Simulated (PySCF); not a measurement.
# C5H9NO (N-methylpyrrolidone (NMP)): levels of theory compared

Wanted: a comparison of 6 runs (HF/STO-3G, HF/3-21G, B2PLYP/6-31G*, B3LYP/6-31G*, CAM-B3LYP/6-31G*, wB97X/6-31G*) of C5H9NO (N-methylpyrrolidone (NMP)). Input form: a Python script.

The results are computed with PySCF 2.14.0.

2 further runs of the same task are left out: 2 set aside as unsound or not needed.

## Step 1: The structure to begin with

C5H9NO has 16 atoms, charge 0, and is taken as a singlet. SMILES: `CN1CCCC1=O`. The coordinates come from a PBE0-D4/def2-TZVP relaxation. This is one conformer, not always the lowest.

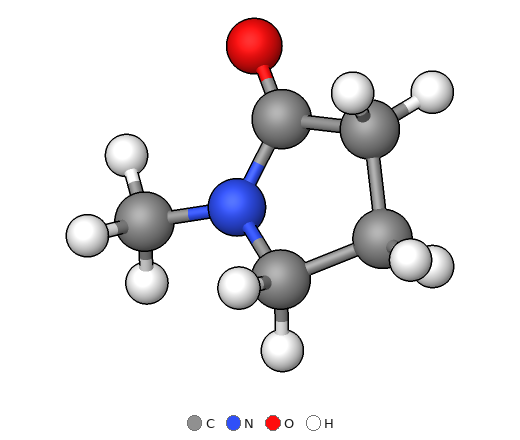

Viewed from a chosen angle; carbon grey, nitrogen blue, oxygen red, hydrogen white.

## Step 2: A single-point energy at HF/STO-3G (run 1)

job.py reads:

```python
# CN1CCCC1=O
from pyscf import gto, scf

molecule = gto.M(
    atom='''
C       -0.441180      -1.714950      -1.181340
N       -0.155430      -0.517020      -0.450170
C        0.883280      -0.449300       0.547320
C        0.944530       1.040880       0.890770
C       -0.456630       1.545550       0.568860
C       -0.985660       0.561950      -0.457270
O       -1.975570       0.686800      -1.144780
H       -1.291970      -1.514500      -1.832080
H        0.416840      -2.016470      -1.789490
H       -0.694990      -2.542020      -0.508100
H        0.625200      -1.062180       1.423320
H        1.829820      -0.828310       0.150620
H        1.675140       1.532150       0.244480
H        1.245770       1.212450       1.924020
H       -0.495200       2.561620       0.178100
H       -1.123940       1.503340       1.435720
''',
    basis='sto-3g',
    verbose=3,
    max_memory=1860,
)

mf = scf.RHF(molecule)
mf.conv_tol = 1e-10
mf.kernel()
if not mf.converged:
    mf = mf.newton().run(mf.mo_coeff, mf.mo_occ)

energy = mf.e_tot
print('E = %.10f Eh' % energy)
```

Command:

```sh
$ OMP_NUM_THREADS=1 python job.py
```

Output:

```text
converged SCF energy = -319.870222442958
E = -319.8702224430 Eh
```

Run time: 1.3 s. Hardware: 1 thread of Intel Xeon at 2.70GHz, shared host; peak memory 0.1 GiB.

## Step 3: The energy at HF/3-21G (run 2)

run.py reads:

```python
from pyscf import gto

system = gto.M(
    atom='''
C     -0.833709    -3.240786    -2.232409
N     -0.293720    -0.977026    -0.850698
C      1.669157    -0.849054     1.034285
C      1.784903     1.966978     1.683311
C     -0.862906     2.920666     1.074990
C     -1.862627     1.061932    -0.864115
O     -3.733286     1.297864    -2.163321
H     -2.441469    -2.861990    -3.462129
H      0.787713    -3.810576    -3.381646
H     -1.313341    -4.803722    -0.960170
H      1.181457    -2.007229     2.689685
H      3.457859    -1.565279     0.284631
H      3.165556     2.895344     0.462000
H      2.354164     2.291198     3.635871
H     -0.935792     4.840760     0.336560
H     -2.123939     2.840901     2.713118
''',
    basis='3-21g',
    verbose=3,
    charge=0,
    unit='bohr',
    max_memory=1860,
)

myscf = system.RHF()
myscf.conv_tol = 1e-10
myscf.kernel()
if not myscf.converged:
    myscf = myscf.newton().run(myscf.mo_coeff, myscf.mo_occ)

e_tot = myscf.e_tot
print(f'total energy: {e_tot:.8f} hartree')
```

Command:

```sh
$ OMP_NUM_THREADS=1 python run.py
```

Output:

```text
converged SCF energy = -322.107633783948
total energy: -322.10763378 hartree
```

It took 2.2 s on 1 thread of Intel Xeon at 2.70GHz, shared host; peak memory 0.16 GiB.

Runs 3 to 5 aren't shown in full; the table further down has their settings and results.

## Step 4: A single-point energy at wB97X/6-31G(d) (spherical functions) (run 6)

run.py reads:

```python
# CN1CCCC1=O
from pyscf import gto, dft

molecule = gto.Mole()
molecule.atom = [
    ('C', (-0.441180, -1.714950, -1.181340)),
    ('N', (-0.155430, -0.517020, -0.450170)),
    ('C', (0.883280, -0.449300, 0.547320)),
    ('C', (0.944530, 1.040880, 0.890770)),
    ('C', (-0.456630, 1.545550, 0.568860)),
    ('C', (-0.985660, 0.561950, -0.457270)),
    ('O', (-1.975570, 0.686800, -1.144780)),
    ('H', (-1.291970, -1.514500, -1.832080)),
    ('H', (0.416840, -2.016470, -1.789490)),
    ('H', (-0.694990, -2.542020, -0.508100)),
    ('H', (0.625200, -1.062180, 1.423320)),
    ('H', (1.829820, -0.828310, 0.150620)),
    ('H', (1.675140, 1.532150, 0.244480)),
    ('H', (1.245770, 1.212450, 1.924020)),
    ('H', (-0.495200, 2.561620, 0.178100)),
    ('H', (-1.123940, 1.503340, 1.435720)),
]
molecule.basis = '6-31g*'
molecule.max_memory = 1860
molecule.charge = 0
molecule.spin = 0
molecule.verbose = 4
molecule.build()

ks = dft.RKS(molecule)
ks.xc = 'wb97x'
ks.conv_tol = 1e-10
ks.grids.level = 5
ks.kernel()
if not ks.converged:
    ks = ks.newton().run(ks.mo_coeff, ks.mo_occ)

e_final = ks.e_tot
print('E(%s) = %.9f' % ('WB97X', e_final))
```

Command:

```sh
$ OMP_NUM_THREADS=1 python run.py
```

Output:

```text
PySCF version 2.14.0

[... 87 lines left out ...]
converged SCF energy = -325.861141564428
E(WB97X) = -325.861141564
```

Wall time 1.9 min (1 thread of Intel Xeon at 2.70GHz, shared host); peak memory 0.66 GiB.

## Step 5: The series

| run | level | frozen core orbitals | integration grid | energy (Eh) | dipole moment (D) | HOMO energy (eV) | LUMO energy (eV) | wall time |
| --- | --- | --- | --- | --- | --- | --- | --- | --- |
| 1 | HF/STO-3G | – | – | -319.870222 | 2.72 | -7.33 | 9.27 | 1.3 s |
| 2 | HF/3-21G | – | – | -322.107634 | 3.99 | -9.68 | 5.68 | 2.2 s |
| 3 | B2PLYP/6-31G* (spherical functions) | 7 | 5 | -325.573630 | 3.89 | -7.83 | 2.89 | 62 s |
| 4 | B3LYP/6-31G* (spherical functions) | – | 5 | -325.937852 | 3.70 | -6.35 | 1.09 | 49 s |
| 5 | CAM-B3LYP/6-31G* (spherical functions) | – | 5 | -325.772605 | 3.76 | -7.94 | 2.57 | 1.9 min |
| 6 | wB97X/6-31G* (spherical functions) | – | 5 | -325.861142 | 3.77 | -8.97 | 3.64 | 1.9 min |

## Step 6: Outcome

| quantity | value |
| --- | --- |
| run 6: total energy | -325.86114 Eh |
| run 6: dipole moment | 3.77 D |
| run 6: HOMO energy | -8.97 eV |
| run 6: LUMO energy | 3.64 eV |
| run 6: HOMO–LUMO gap | 12.61 eV |

The dipole moment (its size) runs from 2.72 D (HF/STO-3G) to 3.99 D (HF/3-21G). The HOMO–LUMO gap runs from 7.44 eV (B3LYP/6-31G*) to 16.60 eV (HF/STO-3G). The two ends differ in method and basis. Totals of different functionals can't be ranked against each other. In run 1 the basis is minimal, so the values are rough. All runs together took 5.8 min, the longest 1.9 min.
